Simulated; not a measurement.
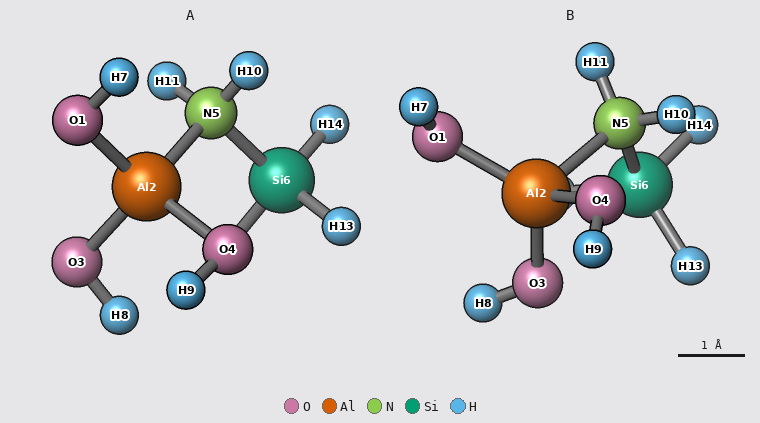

Two geometries of AlSiNH$_{8}$O$_{3}$ (coarse preliminary run), drawn at one scale. One is the start of a relaxation, the other its converged end. A ball-and-stick model, seen from a free direction.

The calculation used RKS PBE-D4/def2-SVP. Settings: force threshold 0.03 eV/Å; at most 200 steps.

Q: Which one is relaxed?

A: Structure B is the relaxed one. The start comes from a force field. The energy falls by 1.454 eV in 31 accepted moves (36 points after the start). The largest force component goes from 3.6 to 0.02 eV/Å. The line search rejected the trial steps at points 19, 22, 25, 29, 33 of the run, counted from 0. The forces were under the threshold at step 20 (counted from 0), but the run went on from there. The largest move after the best rigid fit is that of an H atom, 1.39 Å. By element the largest moves are H 1.39 Å, O 1.27 Å, N 0.56 Å, Si 0.43 Å, Al 0.28 Å. Some distances before and after: O–Si 3.603 → 2.665 Å, Al–O 1.880 → 1.743 Å, H–O 1.065 → 0.969 Å, Al–N 1.932 → 2.012 Å. Bond angles that change, for instance: Al–O–H 101.6° → 119.8°, O–Al–N 109.9° → 92.9°, Al–O–H 102.4° → 119.1°. Among other motions, groups turn about Al–O by about 155°, Al–N by about 70°, Al–O by about 45°.

Time and hardware: a run of the calculation behind this (14 atoms in its input) needed 37 s of wall time on 4 threads of Intel Xeon 6975P-C. The command was `dft run in.yaml --threads 4 --pin off --events-out ev --progress --plain --max-ram 11315MiB`. The host was shared, so the time is rough. The program was a development build.
